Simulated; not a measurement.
# Single-point calculation, with input and output: C₃H₉Al

C₃H₉Al (AlH2(nPr)), set up with RKS r2SCAN/def2-mTZVPP.

The geometry comes from this level: r2SCAN-D4/def2-SVP.

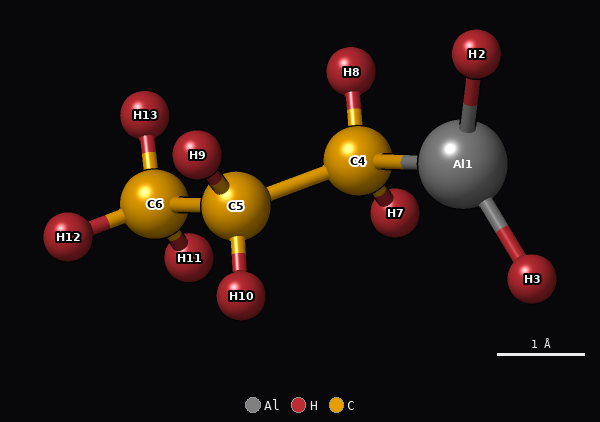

The structure as given in the input (ball-and-stick view, seen at a tilt; atoms are numbered from 1 in the order of the input). Sticks mark near contacts. Bond lengths as drawn: Al–C 1.97 Å, Al–H 1.59 Å, C–C 1.53 to 1.54 Å and C–H 1.10 to 1.11 Å.

The input:
```yaml
crystal:
  periodic: [false, false, false]
  atoms:
    - {symbol: Al, position_ang: [1.159804, 1.955129, 0.790611]}
    - {symbol: H, position_ang: [2.754149, 1.977699, 0.818226]}
    - {symbol: H, position_ang: [0.377120, 3.342604, 0.714450]}
    - {symbol: C, position_ang: [0.175741, 0.251789, 0.773293]}
    - {symbol: C, position_ang: [-0.160679, -0.240311, -0.650717]}
    - {symbol: C, position_ang: [-0.928370, -1.560596, -0.666537]}
    - {symbol: H, position_ang: [-0.766879, 0.355841, 1.345182]}
    - {symbol: H, position_ang: [0.760792, -0.530676, 1.293843]}
    - {symbol: H, position_ang: [0.768436, -0.361373, -1.240289]}
    - {symbol: H, position_ang: [-0.754758, 0.525012, -1.186029]}
    - {symbol: H, position_ang: [-1.883376, -1.465446, -0.123586]}
    - {symbol: H, position_ang: [-1.154892, -1.891369, -1.693511]}
    - {symbol: H, position_ang: [-0.347087, -2.358293, -0.174946]}
basis:
  gaussian: {orbitals: def2-mTZVPP}
hamiltonian: {xc: {name: r2SCAN}, pseudopotentials: {relativity: none}}
charge: 1
```

Run on 4 threads of Intel Xeon @ 2.50GHz, 15 GiB of memory available, shared host.

Command:
```bash
dft run in.yaml --threads 4 --pin off --events-out ev --progress --plain --max-ram 3916MiB
```

What the program printed:
```
Error: YAML parse error: error: line 20 column 1: unknown field `charge`, expected one of crystal, accuracy, basis, kpoints, hamiltonian, magnetization, projection, total_charge, correlation, batch, efield, external_charges, scf, relax, neb, saddle, md, ramp, phonons, dielectric, real_time, elastic, magnetic_configurations, gw, evaluate, workflow, output, checkpoint, execution
  --> <input>:20:1
   |
18 |   gaussian: {orbitals: def2-mTZVPP}
19 | hamiltonian: {xc: {name: r2SCAN}, pseudopotentials: {relativity: …
20 | charge: 1
   | ^ unknown field `charge`, expected one of crystal, accuracy, basis, kpoints, hamiltonian, magnetization, projection, total_charge, correlation, batch, efield, external_charges, scf, relax, neb, saddle, md, ramp, phonons, dielectric, real_time, elastic, magnetic_configurations, gw, evaluate, workflow, output, checkpoint, execution
```

What the run reported:

```csv
quantity,value
outcome,refused by the program
```

The input was spoiled on purpose: key. The program refused the input: “YAML parse error: error: line 20 column 1: unknown field `charge`, expected one of crystal, accuracy, basis, kpoints, hamiltonian, magnetization, projection, total_charge, correlation, batch, efield, external_charges, scf, relax, neb, saddle, md, ramp, phonons, dielectric, real_time, elastic, magnetic_configurations, …”

The run behind this (13 atoms in its input) lasted 0.05 s of wall time on 4 threads of Intel Xeon Platinum 8259CL. The machine was shared, so the time is rough. The program was a development build.
